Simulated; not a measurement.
# C3H4Zn: what the fields show

```xyz
8

Zn   -0.0004   -0.0005    0.0337
C    -0.0048   -0.0182    1.9730
H    -0.8497    0.5663    2.3723
H     0.9255    0.4150    2.3750
H    -0.0931   -1.0467    2.3593
C     0.0043    0.0169   -1.8650
C     0.0076    0.0285   -3.0865
H     0.0106    0.0386   -4.1619
```

Geometry: B3LYP-D4/def2-SVP.

The calculation used an electronic-structure code, RKS PBE0-D4/def2-TZVP.

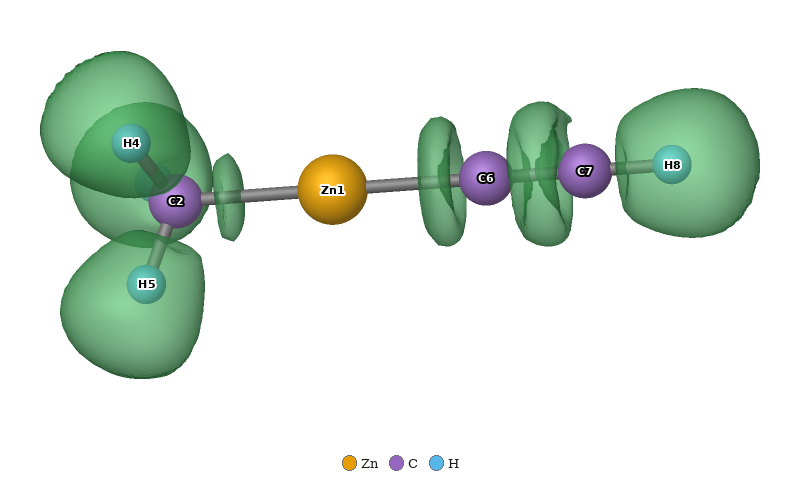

Figure 1. Isosurface of the ELF at 0.8 (green), seen at a tilt. Only the valence region is drawn (cores and ρ < 0.01 e/Å³ removed).

> Identify the bonds, lone pairs and shells in this picture.

At this value the surface marks out one region between bonded C–C atoms (shared pairs), four regions around hydrogen nuclei and two lobes of the valence shell of C pointing towards Zn (polar bonds). Profiles from the grid: C–C (1.22 Å): the ELF peaks at about 0.85 between the atoms: a short, multiple covalent bond. C–Zn (1.90 Å): the ELF peaks at about 0.95 in the valence shell of C, 0.6 Å from its nucleus, and is about 0.35 at the midpoint.

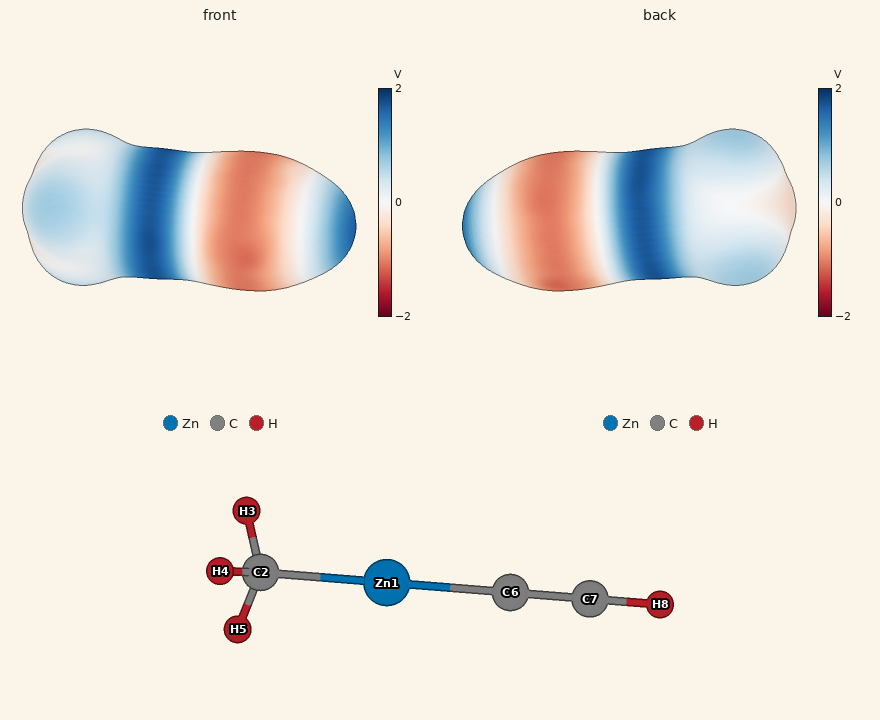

Figure 2. The electrostatic potential painted on the density surface at 0.002 e/bohr³, seen from the front and from behind; red is negative and blue positive. The bare structure is drawn below in the same view.

> Where is the surface potential most negative and most positive?

The most negative region (about −1.1 V) lies over C6 and C7, the most positive (about +1.7 V) over Zn1.

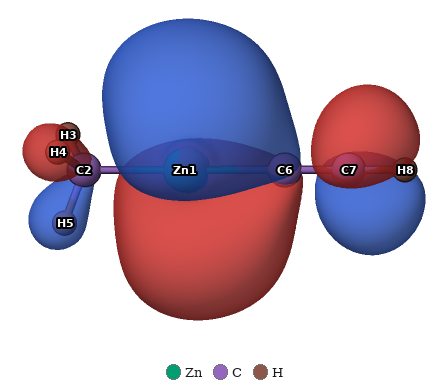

Figure 3. The LUMO at ±0.06 Å⁻³ᐟ² (blue and red are the two phases), seen across its widest extent.

> Where does this orbital lie, and at what energy?

Its weight (Hirshfeld) is mainly on Zn1 (about 60 %), C7 (about 15 %) and C6 (about 15 %). It is one of a degenerate set, so its orientation is arbitrary. Its energy is −0.55 eV.

Time and hardware: the PBE0-D4/def2-TZVP single point behind this (8 atoms in its input) took 5 s of wall time on 4 threads of Intel Xeon at 2.5 GHz. Launch command: `dft run in.yaml --threads 4 --pin off --events-out ev --progress --plain --max-ram 3916MiB`. The host was shared, so the time is rough. The program was a development build.
